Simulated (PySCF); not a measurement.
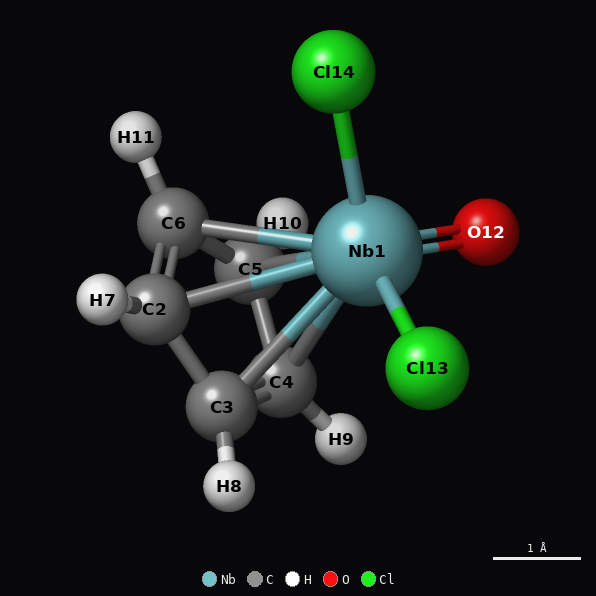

The view is orthographic, and the bar gives the scale. Charge 0, singlet. Computed geometry: PBE0-D3(BJ)/def2-SVP optimisation. No frequency run is at hand to confirm it as a minimum.

Reconstruct the coordinates (Å) as seen: x to the right, y up, z towards the viewer, origin at the mean of the atomic positions.

```xyz
14
C5H5Cl2NbO
Nb   1.12   0.49   0.57
C   -1.34  -0.19   0.56
C   -0.56  -1.32   0.21
C    0.12  -1.03  -1.00
C   -0.23   0.28  -1.40
C   -1.12   0.80  -0.43
H   -1.94  -0.08   1.46
H   -0.48  -2.24   0.79
H    0.82  -1.69  -1.52
H    0.14   0.80  -2.28
H   -1.56   1.80  -0.43
O    2.49   0.70  -0.39
Cl   1.82  -0.87   2.32
Cl   0.73   2.56   1.54
```

Run time: the PBE0-D3(BJ)/def2-SVP geometry optimisation behind this (14 atoms in its input) took 6.9 min of wall time on one thread of Arm Neoverse N1, with a peak memory of 0.78 GiB. The host was shared with other jobs.
